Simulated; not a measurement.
```sh
dft run in.yaml --threads 2 --pin off --events-out ev --progress --plain --max-ram 4352MiB
```

```yaml
crystal:
  periodic: [false, false, false]
  atoms:
    - {symbol: F, position_ang: [1.753533, 0.019349, -2.101531]}
    - {symbol: Si, position_ang: [2.173785, -0.548552, -3.567237]}
    - {symbol: I, position_ang: [4.709098, -0.626454, -3.289864]}
    - {symbol: H, position_ang: [-9.729490, 0.123385, 11.762512]}
basis:
  gaussian: {orbitals: "def2-TZVPPD.json"}
total_charge: -1
correlation: {method: ccsd_t}
```

What structure does this define?

The species is FHISi⁻. Judged by distances it falls into 2 fragments: SiIF, H. This geometry has C1 symmetry. Coordination: 1 Si bent.

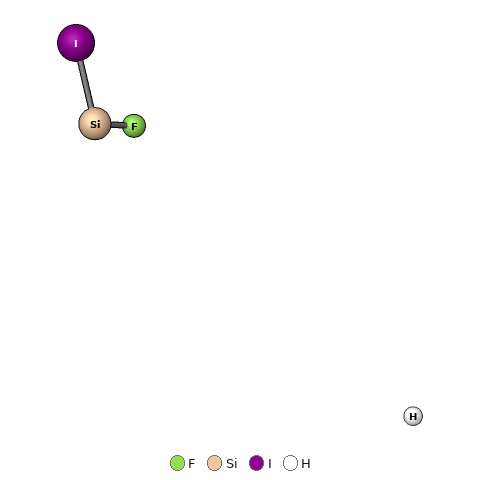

Cost: the CCSD(T)/def2-TZVPPD run behind this (4 atoms in its input) took 51 s of wall time on 2 threads of Arm Neoverse V1. The host was shared with other jobs. The program was a development build.
